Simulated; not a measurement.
**VAs (zincblende): the equilibrium volume**

At what volume is VAs (zincblende) free of pressure? This structure was made by substitution into a known type, so it needn't be the compound's stable form.

Computed with an electronic-structure code (DFT PBE, scalar-relativistic, plane waves, PAW, unless a step's input says otherwise).

1 further run of the same task is left out (it didn't finish). Runs told in other sessions of the task aren't counted.

## (1) The system as given

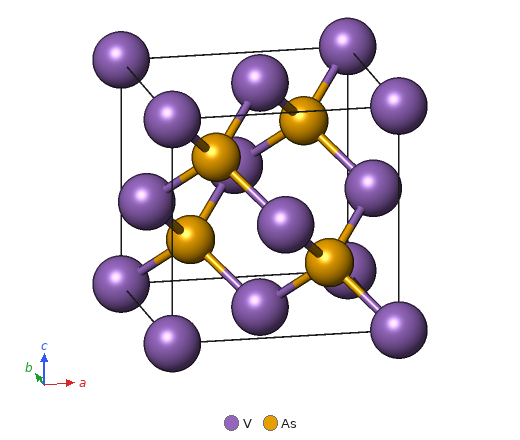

The starting structure, seen slightly off an axis (vanadium purple, arsenic amber). Atoms on the faces are drawn again on the opposite ones. The cell drawn here is the conventional one.

Coordinates:

```
CELL_PARAMETERS angstrom
0.00000 2.48983 2.48983
2.48983 0.00000 2.48983
2.48983 2.48983 0.00000
ATOMIC_POSITIONS crystal
V 0.00000 0.00000 0.00000
As 0.25000 0.25000 0.25000
```

The moments start at V 1.00 μB.

## (2) The first run

The input, input.yaml:

```yaml
crystal:
  lattice:
    - [0.0, 2.4898253131, 2.4898253131]
    - [2.4898253131, 0.0, 2.4898253131]
    - [2.4898253131, 2.4898253131, 0.0]
  atoms:
    - { symbol: V, position: [0.0, 0.0, 0.0], spin: 1.0 }
    - { symbol: As, position: [0.25, 0.25, 0.25] }
basis:
  ecutwfc: 420
  ecutrho_ratio: 4
kpoints:
  mp_grid: { grid: [12, 12, 12] }
hamiltonian:
  xc: pbe
scf:
  occupations: { method: gaussian, width: 0.05 }
output:
  forces: true
  stress: true
  eigenvalues: true
  populations: true
magnetization:
  spin_polarized: true
```

Command:

```bash
> dft run input.yaml --threads 2 --pin off --max-ram 2662MiB --backend cpu --events-out ev --progress --plain --runs-dir out
```

The program printed (excerpt; [...] marks lines left out):

```text
Warning: RAYON_NUM_THREADS=2 ignored (pool sized by the plan → 2); use --threads N
[...]
Pseudopotentials: kind: paw
Pseudopotential: V, paw, valence charge 13, recommended cutoff 420 eV (normal), V.paw
Pseudopotential: As, paw, valence charge 15, recommended cutoff 420 eV (normal), As.paw
Functional definition: PBE
[...]
Crystal: 2 atoms, lattice volume = 30.870 Å³
Basis set: ecut = 420 eV, 609 PW (Γ), exchange–correlation on 48×48×48 points (8 copies of the dense FFT grid, shifted against one another)
Bands: 19, of which v1, the nominal top of the filled ones, is band 14 counted from 1 (13 counted from 0)
Symmetry: 24 space group operations
Space group: F-43m (ITA 216), of the structure as read, at distance tolerance 3.1e-5 Å
Magnetic group: BNS 216.74 (UNI 1576), of the structure as read, at distance tolerance 3.1e-5 Å
k-points: 72 of 1728 (time reversal used)
[...]
WARN: the starting moments were not kept: the SCF closed with an absolute magnetisation of 2.3e-5 μB, where they sum to 1 μB in size (1 site). That is at most 0.1 of that sum. Measured as dr2_m measures the in/out step, that magnetisation stands 3.7e-10 eV from none, at or under the [...]
Free energy (F): -7766.306708 eV
[...]
E sigma→0 (E₀):  -7766.305515 eV
Entropy (-TS):   -0.002386 eV (-1.193 meV/atom)
Fermi energy:    14.894274 eV
[...]
--- Forces (eV/Å), atoms counted from 1 ---
  atom   1  V      0.00000000    -0.00000000     0.00000000
  atom   2  As    -0.00000000    -0.00000000    -0.00000000
[...]
--- Stress (GPa, compression-positive) ---
       55.912130       0.000000      -0.000000
        0.000000      55.912130      -0.000000
       -0.000000      -0.000000      55.912130
  P = ⅓ Tr σ = 55.9121 GPa (559.121 kbar)
--- Band table (eV; the first three rows and the last of 144) ---
  k-point 0 ↑: bands = ["-49.1986", "-23.2513", "-23.2513", "-23.2513", "-20.4217", "-20.4217", "-20.3427", "-20.3427", "-20.3427", "1.5500", "11.4258", "11.4258", "11.4258", "14.8584", "14.8584", "20.5043", "21.8525", "21.8525", "21.8525"]
[...]
--- Löwdin populations: 2 sites ---
  site symbol       q [e]    m [muB]
     0      V     12.6448     0.0000
     1     As     15.2202    -0.0000
  spilling = 0.004822 (of n_electrons = 28.000000)
```

Run time: 44 s. Hardware: 2 threads of Arm Neoverse V2, shared host; peak memory 0.52 GiB.

Result: volume 15.435 Å³/atom, pressure 55.91 GPa, metallic, no moment left.

## (3) Next volume: 17.287 Å³/atom

The input, input.yaml:

```yaml
crystal:
  lattice:
    - [0.0, 2.5856806506, 2.5856806506]
    - [2.5856806506, 0.0, 2.5856806506]
    - [2.5856806506, 2.5856806506, 0.0]
  atoms:
    - { symbol: V, position: [0.0, 0.0, 0.0], spin: 0.05 }
    - { symbol: As, position: [0.25, 0.25, 0.25] }
basis:
  ecutwfc: 420
  ecutrho_ratio: 4
kpoints:
  mp_grid: { grid: [12, 12, 12] }
hamiltonian:
  xc: pbe
scf:
  occupations: { method: gaussian, width: 0.05 }
output:
  forces: true
  stress: true
  eigenvalues: true
  populations: true
magnetization:
  spin_polarized: true
```

Command:

```bash
> dft run input.yaml --threads 2 --pin off --max-ram 2662MiB --backend cpu --events-out ev --progress --plain --runs-dir out
```

The program printed:

```text
Warning: RAYON_NUM_THREADS=2 ignored (pool sized by the plan → 2); use --threads N
Engine: dft, aarch64-unknown-linux-gnu
[... 4 set-up lines as earlier in the session ...]
  parameter kappa = 0.804
  parameter beta = 0.06672455060314922
  exchange = pbe_x(kappa = kappa, mu = beta*pi^2/3)
  correlation = pbe_c(beta = beta)
Crystal: 2 atoms, lattice volume = 34.574 Å³
Basis set: ecut = 420 eV, 645 PW (Γ), exchange–correlation on 50×50×50 points (8 copies of the dense FFT grid, shifted against one another)
Bands: 19, of which v1, the nominal top of the filled ones, is band 14 counted from 1 (13 counted from 0)
[... 1 set-up line as earlier in the session ...]
Space group: F-43m (ITA 216), of the structure as read, at distance tolerance 3.3e-5 Å
Magnetic group: BNS 216.74 (UNI 1576), of the structure as read, at distance tolerance 3.3e-5 Å
k-points: 72 of 1728 (time reversal used)
Non-local potential: V, projectors of the file, l = 0: 3, l = 1: 2, l = 2: 3, l = 3: 1
Non-local potential: As, projectors of the file, l = 0: 2, l = 1: 2, l = 2: 3, l = 3: 1
PAW form: soft (Blöchl's): semilocal exchange-correlation on the pseudo side does not see the compensation charge
PAW one-centre angular grid: V, 590 points (default); XC on 64 Gauss nodes
PAW one-centre angular grid: As, 590 points (default); XC on 64 Gauss nodes
Initial density: superposition of atomic densities (chi_scale 0.1, normalization cell)
Starting moments: Σ|m| = 0.05 μB on 1 of 2 sites
Initial wavefunctions: pseudopotential atomic-orbital guess
Functional: x = pbe(κ = 0.804, μ = 0.2195149727645171), c = pbe(β = 0.06672455060314922)
SCF iter   1: F=—  HF=-7767.279282 eV  |F-HF|=—  |Δ(HF+E_count)|=         —  Δρ=3.28e-2 (↑3.28e-2 ↓3.08e-2)  dr2=1.47e0  dr2_m=7.03e-4  M=0.016 μB ∫|m|=0.019 μB  β_m=0.30  ethr=3.10e-3  ⟨swp⟩=5.2  Hψ=11600  notcnv=0
Mixer restart at iter 1: flushing history
preconditioner: auto → Kerker (q_TF=auto, 2.634 Å⁻¹)  [metal: Δε(μ)=0.013 eV  Ē_g=7.911 eV  σ=0.050 eV  W_gap=0.14  n_scr=14 (ndim 8)  ℏωp=20.0 eV  f_vac=0.000  D(μ)=1.83/eV (n_scr^D=14)]
spin=Collinear: Kerker preconditioning applied to the charge; magnetization (m = ρ↑ − ρ↓) channel mixes plain (no charge-response kernel on spin).
SCF iter   2: F=—  HF=-7766.742734 eV  |F-HF|=—  |Δ(HF+E_count)|=   5.37e-1  Δρ=1.78e-2 (↑1.78e-2 ↓1.77e-2)  dr2=4.27e-1  dr2_m=3.14e-5  M=0.032 μB ∫|m|=0.035 μB  β_m=0.42  ethr=3.10e-3  ⟨swp⟩=2.0  Hψ=4505  notcnv=0  defer=69
SCF iter   3: F=—  HF=-7766.949817 eV  |F-HF|=—  |Δ(HF+E_count)|=         —  Δρ=2.29e-2 (↑2.29e-2 ↓1.17e-2)  dr2=2.00e-1  dr2_m=6.20e-2  M=0.315 μB ∫|m|=0.334 μB  β_m=0.42  ethr=1.52e-3  ⟨swp⟩=2.0  Hψ=3339  notcnv=0  defer=69
Mixer restart at iter 3: flushing history
SCF iter   4: F=—  HF=-7767.285205 eV  |F-HF|=—  |Δ(HF+E_count)|=         —  Δρ=4.64e-2 (↑4.64e-2 ↓4.61e-2)  dr2=8.74e-2  dr2_m=6.62e-1  M=1.091 μB ∫|m|=1.150 μB  β_m=1.00  ethr=7.13e-4  ⟨swp⟩=2.0  Hψ=3955  notcnv=0  defer=65
Mixer restart at iter 4: flushing history
SCF iter   5: F=—  HF=-7767.299011 eV  |F-HF|=—  |Δ(HF+E_count)|=   1.38e-2  Δρ=2.81e-2 (↑2.81e-2 ↓4.37e-3)  dr2=3.72e-1  dr2_m=6.33e-2  M=1.339 μB ∫|m|=1.465 μB  β_m=0.42  ethr=1.79e-4  ⟨swp⟩=2.5  Hψ=4544  notcnv=0  defer=72
SCF iter   6: F=—  HF=-7767.330033 eV  |F-HF|=—  |Δ(HF+E_count)|=   3.10e-2  Δρ=1.14e-2 (↑1.14e-2 ↓3.50e-3)  dr2=9.00e-2  dr2_m=1.06e-2  M=1.308 μB ∫|m|=1.435 μB  β_m=0.55  ethr=1.79e-4  ⟨swp⟩=2.8  Hψ=6423  notcnv=0  defer=60
SCF iter   7: F=—  HF=-7767.328531 eV  |F-HF|=—  |Δ(HF+E_count)|=         —  Δρ=3.67e-3 (↑3.67e-3 ↓2.29e-3)  dr2=1.67e-2  dr2_m=7.38e-4  M=1.311 μB ∫|m|=1.446 μB  β_m=0.55  ethr=1.79e-4  ⟨swp⟩=2.1  Hψ=4130  notcnv=0  defer=70
Mixer restart at iter 7: flushing history
SCF iter   8: F=—  HF=-7767.325450 eV  |F-HF|=—  |Δ(HF+E_count)|=   3.08e-3  Δρ=1.88e-3 (↑1.88e-3 ↓1.63e-3)  dr2=5.86e-3  dr2_m=4.04e-5  M=1.305 μB ∫|m|=1.440 μB  β_m=0.78  ethr=5.96e-5  ⟨swp⟩=2.0  Hψ=3567  notcnv=0  defer=70
SCF iter   9: F=—  HF=-7767.324707 eV  |F-HF|=—  |Δ(HF+E_count)|=   7.43e-4  Δρ=7.48e-4 (↑7.48e-4 ↓5.51e-4)  dr2=5.24e-4  dr2_m=3.94e-5  M=1.295 μB ∫|m|=1.432 μB  β_m=0.89  ethr=2.09e-5  ⟨swp⟩=2.2  Hψ=4205  notcnv=0  defer=72
SCF iter  10: F=—  HF=-7767.325005 eV  |F-HF|=—  |Δ(HF+E_count)|=   2.98e-4  Δρ=6.94e-4 (↑6.94e-4 ↓2.66e-4)  dr2=2.33e-4  dr2_m=4.32e-5  M=1.286 μB ∫|m|=1.422 μB  β_m=0.81  ethr=1.87e-6  ⟨swp⟩=2.0  Hψ=3609  notcnv=0  defer=72
SCF iter  11: F=—  HF=-7767.324935 eV  |F-HF|=—  |Δ(HF+E_count)|=   7.01e-5  Δρ=1.68e-4 (↑1.68e-4 ↓1.11e-4)  dr2=2.68e-5  dr2_m=4.77e-7  M=1.287 μB ∫|m|=1.422 μB  β_m=0.91  ethr=8.31e-7  ⟨swp⟩=2.0  Hψ=4256  notcnv=0  defer=72
SCF iter  12: F=—  HF=-7767.324958 eV  |F-HF|=—  |Δ(HF+E_count)|=   2.33e-5  Δρ=7.45e-5 (↑7.45e-5 ↓4.10e-5)  dr2=5.21e-6  dr2_m=1.20e-7  M=1.286 μB ∫|m|=1.422 μB  β_m=0.95  ethr=9.58e-8  ⟨swp⟩=2.0  Hψ=4232  notcnv=0  defer=72
SCF iter  13: F=—  HF=-7767.324961 eV  |F-HF|=—  |Δ(HF+E_count)|=   2.04e-6  Δρ=6.53e-5 (↑6.53e-5 ↓1.81e-5)  dr2=1.06e-6  dr2_m=4.41e-7  M=1.285 μB ∫|m|=1.421 μB  β_m=0.87  ethr=1.86e-8  ⟨swp⟩=2.1  Hψ=4737  notcnv=0  defer=72
SCF iter  14: F=—  HF=-7767.324960 eV  |F-HF|=—  |Δ(HF+E_count)|=   2.31e-7  Δρ=1.44e-5 (↑1.44e-5 ↓7.68e-6)  dr2=6.15e-8  dr2_m=2.92e-8  M=1.285 μB ∫|m|=1.421 μB  β_m=0.93  ethr=3.79e-9  ⟨swp⟩=2.2  Hψ=4568  notcnv=0  defer=72
SCF iter  15: F=-7767.324960 eV  HF=-7767.324960 eV  |F-HF|=1.11e-8  |Δ(HF+E_count)|=   3.43e-9  Δρ=5.13e-6 (↑5.13e-6 ↓2.03e-6)  dr2=1.76e-8  dr2_m=1.18e-9  M=1.285 μB ∫|m|=1.421 μB  ethr=2.20e-10  ⟨swp⟩=3.8  Hψ=9213  notcnv=0
SCF 1 converged in 15 iterations: F = -7767.324960 eV  dr2 = 1.76e-8
SCF converged after 15 iterations
Magnetization: 1.2854 μB (14.6427 up, 13.3573 down)
Absolute magnetization: 1.4163 μB (∫|ρ↑−ρ↓|, with the PAW one-centre terms)
Spin contamination: 0.0194 ħ² per cell (⟨S²⟩ above its minimum at these occupations)
Per-site moments (μB) at R_I (Å): [(1.0713692178695684, 0.9236968659160585), (-0.04214879343507207, 0.9236968659160585)]
Free energy (F): -7767.324960 eV
Harris-Foulkes:  -7767.324960 eV  (|F-HF|=1.11e-8)
Internal energy: -7767.319435 eV  (E = F + TS)
E sigma→0 (E₀):  -7767.322198 eV
Entropy (-TS):   -0.005525 eV (-2.763 meV/atom)
Fermi energy:    12.801816 eV
--- Per-component energies (eV) ---
  E_band       = -388.155898
  E_kinetic    = 447.957000
  E_local      = -2873.077012  (includes V_loc(G=0)·N_el)
  E_nonlocal   = -712.575981
  E_hartree    = 1483.137371
  E_xc         = -212.065973
  E_vxc        = -247.786904  (∫ρ·V_xc dr)
  E_paw        = -2950.253976  (= ΣΔE_a)
  E_vpaw       = 31.046844  (= ΣTr[D̂ρ^β])
  E_aug_tail   = 0.000305  (compensation charges beyond the density's cutoff)
  E_ewald      = -2950.441170
  E_smearing   = -0.005525  (= −TS)
  E_closure    = 0.000000  (closes the sum)
  Σ components = -7767.324960   (vs F -7767.324960, Δ=0.00e0)
--- Forces (eV/Å), atoms counted from 1 ---
  atom   1  V      0.00000000    -0.00000000    -0.00000000
  atom   2  As    -0.00000000    -0.00000000    -0.00000000
  max |Σ_I F_I| component: 2.52e-16 eV/Å
--- Stress (GPa, compression-positive) ---
       32.585660      -0.000000      -0.000000
        0.000000      32.585660      -0.000000
       -0.000000      -0.000000      32.585660
  P = ⅓ Tr σ = 32.5857 GPa (325.857 kbar)
--- Band table (eV; the first three rows and the last of 144) ---
  k-point 0 ↑: bands = ["-51.6505", "-25.6180", "-25.6180", "-25.6180", "-22.1642", "-22.1642", "-22.1387", "-22.1387", "-22.1387", "0.1656", "9.6526", "9.6526", "9.6526", "12.4444", "12.4444", "17.7789", "18.9784", "18.9784", "18.9784"]
  k-point 1 ↑: bands = ["-51.6503", "-25.6191", "-25.6179", "-25.6179", "-22.1644", "-22.1644", "-22.1419", "-22.1392", "-22.1392", "0.2532", "9.5106", "9.6871", "9.6871", "12.4219", "12.4219", "17.6000", "18.7962", "18.8035", "18.8035"]
  k-point 2 ↑: bands = ["-51.6495", "-25.6220", "-25.6176", "-25.6176", "-22.1649", "-22.1649", "-22.1506", "-22.1405", "-22.1405", "0.5034", "9.1438", "9.7746", "9.7746", "12.3852", "12.3852", "16.6306", "18.3695", "18.3695", "19.0426"]
  k-point 71 ↓: bands = ["-50.4321", "-24.4473", "-24.4303", "-24.4281", "-22.1952", "-22.1824", "-22.1699", "-22.1635", "-22.1444", "2.3641", "8.7143", "9.6607", "10.8416", "12.1613", "13.5887", "14.5296", "14.9108", "16.1349", "21.6191"]
--- Löwdin populations: 2 sites ---
  site symbol       q [e]    m [muB]
     0      V     12.5155     1.4290
     1     As     15.3619    -0.1615
  spilling = 0.004379 (of n_electrons = 28.000000)
```

Wall time 6.6 s (2 threads of Arm Neoverse V2, shared host); peak memory 0.41 GiB.

In short: volume 17.287 Å³/atom, pressure 32.59 GPa, a metal on this mesh, spin moments in the atoms' spheres V 1.07 μB.

## (4) Next volume: 19.362 Å³/atom

The input, input.yaml:

```yaml
crystal:
  lattice:
    - [0.0, 2.6852263055, 2.6852263055]
    - [2.6852263055, 0.0, 2.6852263055]
    - [2.6852263055, 2.6852263055, 0.0]
  atoms:
    - { symbol: V, position: [0.0, 0.0, 0.0], spin: 1.18 }
    - { symbol: As, position: [0.25, 0.25, 0.25] }
basis:
  ecutwfc: 420
  ecutrho_ratio: 4
kpoints:
  mp_grid: { grid: [12, 12, 12] }
hamiltonian:
  xc: pbe
scf:
  occupations: { method: gaussian, width: 0.05 }
output:
  forces: true
  stress: true
  eigenvalues: true
  populations: true
magnetization:
  spin_polarized: true
```

Command:

```bash
> dft run input.yaml --threads 2 --pin off --max-ram 2662MiB --backend cpu --events-out ev --progress --plain --runs-dir out
```

The program printed:

```text
Warning: RAYON_NUM_THREADS=2 ignored (pool sized by the plan → 2); use --threads N
[... 9 set-up lines as earlier in the session ...]
Crystal: 2 atoms, lattice volume = 38.723 Å³
Basis set: ecut = 420 eV, 749 PW (Γ), exchange–correlation on 54×54×54 points (8 copies of the dense FFT grid, shifted against one another)
Bands: 19, of which v1, the nominal top of the filled ones, is band 14 counted from 1 (13 counted from 0)
[... 1 set-up line as earlier in the session ...]
Space group: F-43m (ITA 216), of the structure as read, at distance tolerance 3.4e-5 Å
Magnetic group: BNS 216.74 (UNI 1576), of the structure as read, at distance tolerance 3.4e-5 Å
k-points: 72 of 1728 (time reversal used)
[... 6 set-up lines as earlier in the session ...]
Starting moments: Σ|m| = 1.18 μB on 1 of 2 sites
[... 2 set-up lines as earlier in the session ...]
SCF iter   1: F=—  HF=-7767.953712 eV  |F-HF|=—  |Δ(HF+E_count)|=         —  Δρ=2.85e-2 (↑2.73e-2 ↓2.85e-2)  dr2=1.28e0  dr2_m=1.37e-2  M=1.133 μB ∫|m|=1.212 μB  β_m=0.30  ethr=3.10e-3  ⟨swp⟩=4.8  Hψ=11183  notcnv=0
Mixer restart at iter 1: flushing history
preconditioner: auto → Kerker (q_TF=auto, 2.585 Å⁻¹)  [metal: Δε(μ)=0.005 eV  Ē_g=7.353 eV  σ=0.050 eV  W_gap=0.05  n_scr=14 (ndim 8)  ℏωp=18.9 eV  f_vac=0.000  D(μ)=4.26/eV (n_scr^D=58)]
spin=Collinear: Kerker preconditioning applied to the charge; magnetization (m = ρ↑ − ρ↓) channel mixes plain (no charge-response kernel on spin).
SCF iter   2: F=—  HF=-7767.555363 eV  |F-HF|=—  |Δ(HF+E_count)|=   3.98e-1  Δρ=2.35e-2 (↑1.78e-2 ↓2.35e-2)  dr2=4.19e-1  dr2_m=6.62e-2  M=1.390 μB ∫|m|=1.504 μB  β_m=0.43  ethr=3.10e-3  ⟨swp⟩=2.0  Hψ=4505  notcnv=0  defer=76
SCF iter   3: F=—  HF=-7767.689617 eV  |F-HF|=—  |Δ(HF+E_count)|=   1.34e-1  Δρ=2.58e-2 (↑2.58e-2 ↓1.51e-2)  dr2=2.40e-1  dr2_m=1.13e-1  M=1.637 μB ∫|m|=1.801 μB  β_m=0.62  ethr=1.50e-3  ⟨swp⟩=2.0  Hψ=3349  notcnv=0  defer=76
SCF iter   4: F=—  HF=-7767.840984 eV  |F-HF|=—  |Δ(HF+E_count)|=         —  Δρ=1.43e-2 (↑1.43e-2 ↓6.49e-3)  dr2=9.51e-2  dr2_m=2.70e-2  M=1.707 μB ∫|m|=1.914 μB  β_m=0.71  ethr=8.56e-4  ⟨swp⟩=2.0  Hψ=4103  notcnv=0  defer=76
Mixer restart at iter 4: flushing history
SCF iter   5: F=—  HF=-7767.934053 eV  |F-HF|=—  |Δ(HF+E_count)|=   9.31e-2  Δρ=4.86e-3 (↑4.86e-3 ↓4.41e-3)  dr2=3.00e-2  dr2_m=3.44e-3  M=1.743 μB ∫|m|=1.957 μB  β_m=0.80  ethr=3.40e-4  ⟨swp⟩=2.3  Hψ=5462  notcnv=0  defer=74
SCF iter   6: F=—  HF=-7767.939926 eV  |F-HF|=—  |Δ(HF+E_count)|=   5.87e-3  Δρ=5.50e-3 (↑5.50e-3 ↓2.75e-3)  dr2=1.71e-2  dr2_m=4.39e-3  M=1.806 μB ∫|m|=2.032 μB  β_m=0.90  ethr=1.07e-4  ⟨swp⟩=2.0  Hψ=4966  notcnv=0  defer=74
SCF iter   7: F=—  HF=-7767.936297 eV  |F-HF|=—  |Δ(HF+E_count)|=   3.63e-3  Δρ=2.21e-3 (↑2.21e-3 ↓1.08e-3)  dr2=1.35e-3  dr2_m=8.18e-4  M=1.810 μB ∫|m|=2.042 μB  β_m=0.90  ethr=6.11e-5  ⟨swp⟩=2.0  Hψ=4822  notcnv=0  defer=74
SCF iter   8: F=—  HF=-7767.936371 eV  |F-HF|=—  |Δ(HF+E_count)|=   7.37e-5  Δρ=1.08e-3 (↑1.08e-3 ↓3.78e-4)  dr2=6.11e-4  dr2_m=1.13e-4  M=1.807 μB ∫|m|=2.038 μB  β_m=0.95  ethr=4.82e-6  ⟨swp⟩=1.4  Hψ=3202  notcnv=0  defer=74
SCF iter   9: F=—  HF=-7767.936333 eV  |F-HF|=—  |Δ(HF+E_count)|=   3.79e-5  Δρ=7.42e-4 (↑7.42e-4 ↓2.00e-4)  dr2=1.72e-4  dr2_m=6.69e-5  M=1.816 μB ∫|m|=2.048 μB  β_m=0.80  ethr=2.18e-6  ⟨swp⟩=2.0  Hψ=4775  notcnv=0  defer=74
SCF iter  10: F=—  HF=-7767.936318 eV  |F-HF|=—  |Δ(HF+E_count)|=   1.53e-5  Δρ=2.04e-4 (↑2.04e-4 ↓6.31e-5)  dr2=2.58e-5  dr2_m=2.54e-6  M=1.815 μB ∫|m|=2.047 μB  β_m=0.90  ethr=6.13e-7  ⟨swp⟩=3.0  Hψ=4674  notcnv=0  defer=74
SCF iter  11: F=—  HF=-7767.936336 eV  |F-HF|=—  |Δ(HF+E_count)|=   1.84e-5  Δρ=1.48e-4 (↑1.48e-4 ↓3.04e-5)  dr2=1.02e-5  dr2_m=2.20e-6  M=1.814 μB ∫|m|=2.046 μB  β_m=0.95  ethr=9.21e-8  ⟨swp⟩=1.7  Hψ=2964  notcnv=0  defer=74
SCF iter  12: F=—  HF=-7767.936336 eV  |F-HF|=—  |Δ(HF+E_count)|=   1.24e-7  Δρ=9.09e-6 (↑9.09e-6 ↓5.44e-6)  dr2=9.13e-8  dr2_m=4.42e-9  M=1.813 μB ∫|m|=2.045 μB  β_m=0.97  ethr=3.65e-8  ⟨swp⟩=2.0  Hψ=3281  notcnv=0  defer=74
SCF iter  13: F=-7767.936336 eV  HF=-7767.936336 eV  |F-HF|=2.65e-9  |Δ(HF+E_count)|=   4.44e-8  Δρ=1.80e-6 (↑1.80e-6 ↓1.68e-6)  dr2=4.10e-9  dr2_m=3.64e-10  M=1.813 μB ∫|m|=2.045 μB  ethr=3.26e-10  ⟨swp⟩=4.5  Hψ=9777  notcnv=0
SCF 1 converged in 13 iterations: F = -7767.936336 eV  dr2 = 4.10e-9
SCF converged after 13 iterations
Magnetization: 1.8133 μB (14.9067 up, 13.0933 down)
Absolute magnetization: 2.0382 μB (∫|ρ↑−ρ↓|, with the PAW one-centre terms)
Spin contamination: 0.0346 ħ² per cell (⟨S²⟩ above its minimum at these occupations)
Per-site moments (μB) at R_I (Å): [(1.5299526283620983, 0.959258105632709), (-0.07801874620789988, 0.959258105632709)]
Free energy (F): -7767.936336 eV
Harris-Foulkes:  -7767.936336 eV  (|F-HF|=2.65e-9)
Internal energy: -7767.932523 eV  (E = F + TS)
E sigma→0 (E₀):  -7767.934430 eV
Entropy (-TS):   -0.003813 eV (-1.907 meV/atom)
Fermi energy:    11.006530 eV
--- Per-component energies (eV) ---
  E_band       = -432.342390
  E_kinetic    = 443.532016
  E_local      = -3045.838456  (includes V_loc(G=0)·N_el)
  E_nonlocal   = -712.274995
  E_hartree    = 1548.488422
  E_xc         = -210.342122
  E_vxc        = -245.469537  (∫ρ·V_xc dr)
  E_paw        = -2950.434104  (= ΣΔE_a)
  E_vpaw       = 30.731299  (= ΣTr[D̂ρ^β])
  E_aug_tail   = 0.000289  (compensation charges beyond the density's cutoff)
  E_ewald      = -2841.063573
  E_smearing   = -0.003813  (= −TS)
  E_closure    = 0.000000  (closes the sum)
  Σ components = -7767.936336   (vs F -7767.936336, Δ=0.00e0)
--- Forces (eV/Å), atoms counted from 1 ---
  atom   1  V      0.00000000    -0.00000000     0.00000000
  atom   2  As    -0.00000000     0.00000000     0.00000000
  max |Σ_I F_I| component: 2.90e-16 eV/Å
--- Stress (GPa, compression-positive) ---
       16.264673      -0.000000      -0.000000
       -0.000000      16.264673       0.000000
       -0.000000       0.000000      16.264673
  P = ⅓ Tr σ = 16.2647 GPa (162.647 kbar)
--- Band table (eV; the first three rows and the last of 144) ---
  k-point 0 ↑: bands = ["-53.5631", "-27.4870", "-27.4870", "-27.4870", "-23.7586", "-23.7586", "-23.7517", "-23.7517", "-23.7517", "-1.0195", "8.1734", "8.1734", "8.1734", "10.6336", "10.6336", "15.2588", "16.4440", "16.4440", "16.4440"]
  k-point 1 ↑: bands = ["-53.5630", "-27.4879", "-27.4870", "-27.4870", "-23.7588", "-23.7588", "-23.7533", "-23.7517", "-23.7517", "-0.9444", "8.0378", "8.2026", "8.2026", "10.6169", "10.6169", "15.1101", "16.2791", "16.2791", "16.2966"]
  k-point 2 ↑: bands = ["-53.5625", "-27.4904", "-27.4870", "-27.4870", "-23.7595", "-23.7595", "-23.7577", "-23.7519", "-23.7519", "-0.7300", "7.6885", "8.2766", "8.2766", "10.5910", "10.5910", "14.2928", "15.8757", "15.8757", "16.5056"]
  k-point 71 ↓: bands = ["-51.8733", "-25.8386", "-25.8284", "-25.8269", "-23.7934", "-23.7831", "-23.7748", "-23.7733", "-23.7612", "0.8016", "7.4731", "8.1202", "9.2333", "10.9139", "12.1533", "13.0299", "13.3084", "14.3890", "19.3596"]
--- Löwdin populations: 2 sites ---
  site symbol       q [e]    m [muB]
     0      V     12.4067     2.0261
     1     As     15.4899    -0.2512
  spilling = 0.003696 (of n_electrons = 28.000000)
```

Wall time 7.4 s (2 threads of Arm Neoverse V2, shared host); peak memory 0.42 GiB.

This gives: volume 19.362 Å³/atom, pressure 16.26 GPa, metallic, spin moments in the atoms' spheres V 1.53; As -0.08 μB.

(Continued in part 2 of 3.)
